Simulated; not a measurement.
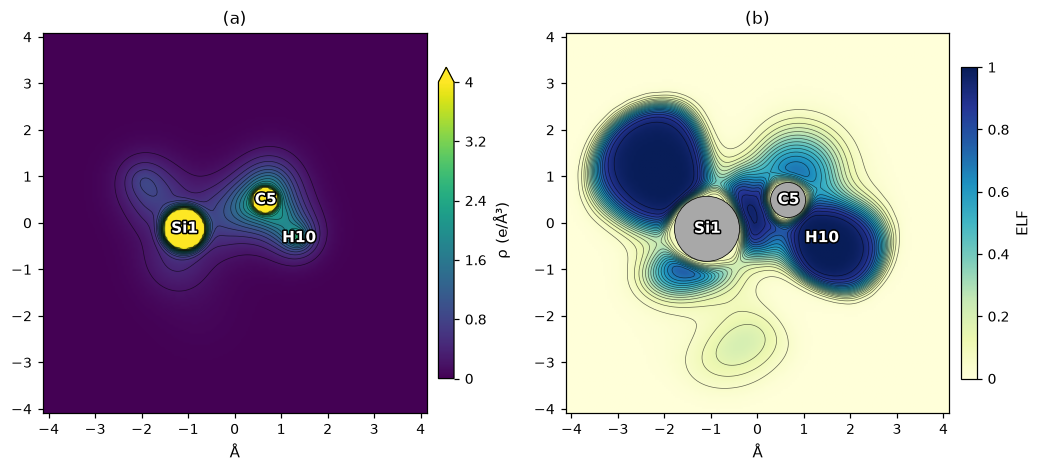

Figure. CH₅Si···HF···Cl. (a) total electron density; (b) ELF on the plane of atoms Si1, C5 and H10. Grey discs cover the atomic cores in the ELF map.

A transition-state structure; geometry: PBE0-D4/def2-TZVP.

The calculation used an electronic-structure code, RKS PBE0-D4/def2-TZVPP.

Input file:

```
crystal:
  periodic: [false, false, false]
  atoms:
    - {symbol: Si, position_ang: [-0.442812, 0.209948, -0.560745]}
    - {symbol: F, position_ang: [1.368717, 0.554424, -1.230633]}
    - {symbol: H, position_ang: [-0.544222, -0.524027, -1.851042]}
    - {symbol: H, position_ang: [-1.688838, 1.010810, -0.531499]}
    - {symbol: C, position_ang: [-0.205385, -0.989608, 0.828636]}
    - {symbol: H, position_ang: [1.448822, 1.345188, -0.550083]}
    - {symbol: Cl, position_ang: [0.534292, 2.133715, 0.589229]}
    - {symbol: H, position_ang: [-0.872221, -1.843033, 0.673903]}
    - {symbol: H, position_ang: [0.820523, -1.363990, 0.837939]}
    - {symbol: H, position_ang: [-0.418874, -0.533428, 1.794296]}
basis:
  gaussian: {orbitals: def2-TZVPP}
hamiltonian: {xc: pbe0, dispersion: d4}
output: {orbitals: {seedname: orbitals}}
```

Command:

```sh
dft run in.yaml --threads 4 --pin off --events-out ev --progress --plain --max-ram 9574MiB
```

Q: Read the bonding off the picture.

A:
- The plane passes through Si, C and H nuclei.
- C–Si (1.85 Å): ρ is about 1 e/Å³ halfway; the ELF peaks at about 0.95 between the atoms; a covalent bond.
- C–H (1.09 Å): ρ is about 2 e/Å³ halfway; the ELF climbs to about 1 towards the hydrogen, as it does in any bond to H (an ordinary covalent bond to hydrogen).

Time and hardware: the PBE0-D4/def2-TZVPP run behind this (10 atoms in its input) needed 5.5 s of wall time on 4 threads of Intel Xeon at 2.5 GHz. The host was shared with other jobs. The program was a development build.
